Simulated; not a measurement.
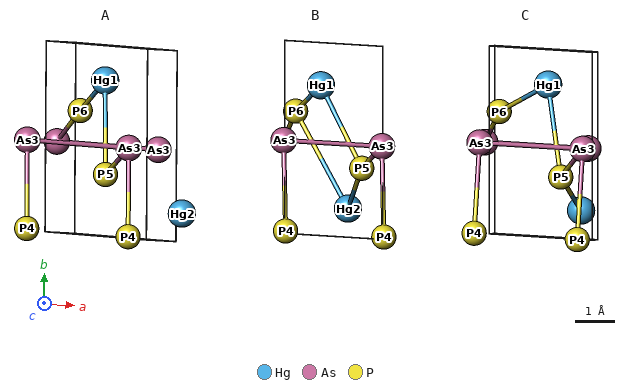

3 geometries from one relaxation of a crystal of Hg2AsP3 (built on the Ca2CuO3-71 type type), in shuffled order. A ball-and-stick model of the cell of the calculation, reduced to other axes, seen along the c axis. Lengths and directions refer to the drawn axes.

Case: shaken.

The calculation used DFT, PBEsol, plane waves, PAW. Set-up: plane-wave cutoff 420 eV; k-point mesh 8 × 8 × 8; occupations fermi dirac; smearing width 0.05 eV; no spin polarisation; cell and atoms relaxed; force threshold 0.01 eV/Å; at most 120 steps.

Question: Order the frames from highest to lowest energy.

Answer: B, C, A. They are steps 0, 6, 19, at +149 meV per atom, +29.4 meV per atom relative to the last. The largest move relative to the cell is that of Hg2, 1.41 Å along +a. By element the largest moves are Hg 1.41 Å, P 0.81 Å, As 0.46 Å. The drawn cell changes as follows: a 2.611 → 2.741 Å (+4.9 %), b 5.311 → 5.261 Å (−0.9 %), c 8.544 → 8.766 Å (+2.6 %), β 98.3° → 108.2°, γ 90.8° → 90.0°; the volume changes by +2.1 %. Some distances before and after: Hg2–P5 2.743 → 3.853 Å, Hg1–P5 2.714 → 3.793 Å, Hg2–P5 (another image) 3.740 → 2.713 Å, Hg1–P4 2.966 → 3.811 Å. Among the angles between lasting bonds that change: Hg2–P6–Hg2 129.6° → 175.7°, P6–Hg2–P6 129.6° → 175.7°, Hg1–Hg1–P5 116.0° → 90.0°. The space group (tolerance 0.01 Å) goes from P1 (No. 1) to Amm2 (No. 38). The energy falls by 149 meV per atom in 17 accepted moves (19 points after the start). The largest force component goes from 1.6 to 0.0017 eV/Å. The pressure goes from 2.96 to 0.00 GPa. The SCF was repeated twice at an unchanged geometry on a basis and grid sized afresh for the cell, which shifted the energy by 0.8 meV per atom at most.

Timing: the PBEsol relaxation behind this (6 atoms in its input) took 18 min of wall time on 2 threads of Intel Xeon Platinum 8259CL (Skylake/Cascade Lake), with a peak memory of 1.1 GiB. Launch command: `dft run input.yaml --threads 2 --pin off --max-ram 2211MiB --backend cpu --events-out ev --progress --plain --runs-dir out`. The host was shared, and the program was a development build.
